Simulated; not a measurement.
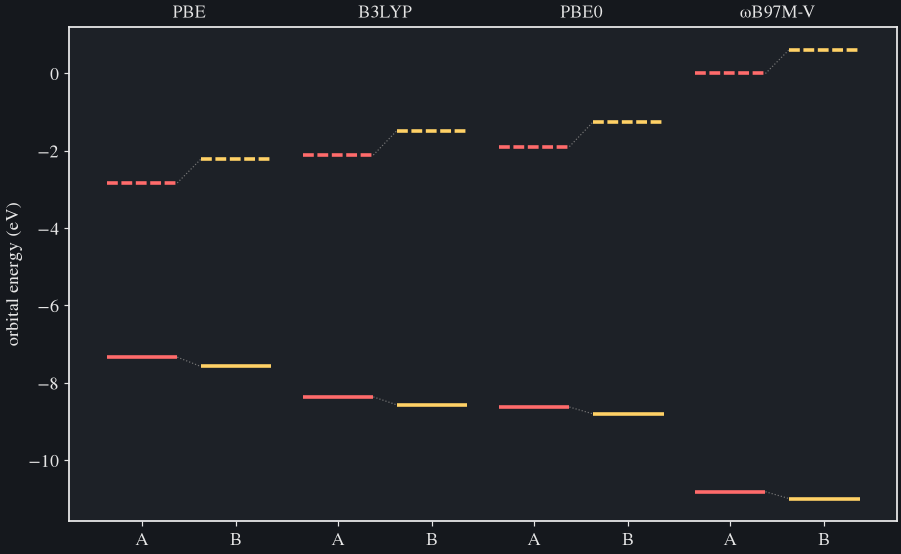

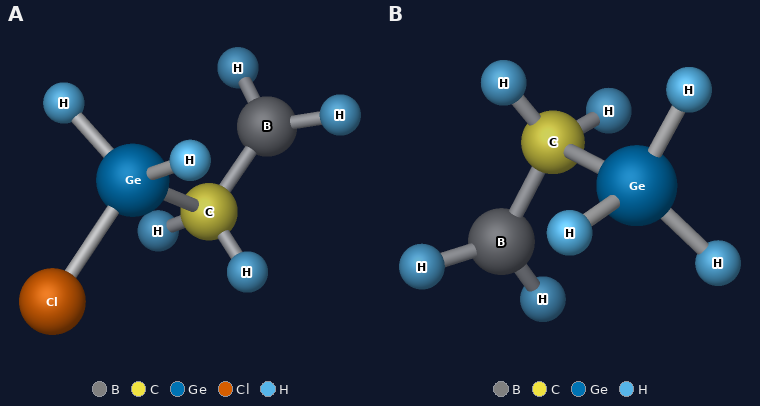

One change: A, CH₆BClGe (SMILES B[CH2][GeH2][Cl]), becomes B, CH₇BGe (SMILES B[CH2][GeH3]). Cl on Ge is replaced by H. HOMO (solid) and LUMO (dashed) computed in def2-TZVPP at PBE0-D4/def2-TZVP geometries, both minima by their frequencies, gas phase. Empty levels above zero depend strongly on the basis.

What does the change do to HOMO and LUMO?

Answer. PBE: the HOMO falls by 0.24 eV, the LUMO rises by 0.61 eV, and the separation goes from 4.50 to 5.36 eV. B3LYP: the HOMO falls by 0.21 eV, the LUMO rises by 0.63 eV, and the separation goes from 6.25 to 7.09 eV. PBE0: the HOMO falls by 0.18 eV, the LUMO rises by 0.63 eV, and the separation goes from 6.73 to 7.54 eV. ωB97M-V: the HOMO falls by 0.18 eV, the LUMO rises by 0.61 eV, and the separation goes from 10.81 to 11.60 eV.

Do the functionals agree on the effect?

Answer. They agree on the direction for both levels; the HOMO shift lies between −0.24 and −0.18 eV and the LUMO shift between 0.61 and 0.63 eV, while the separations themselves differ by up to 6.3 eV between functionals.

Note: one conformer of each flexible molecule.
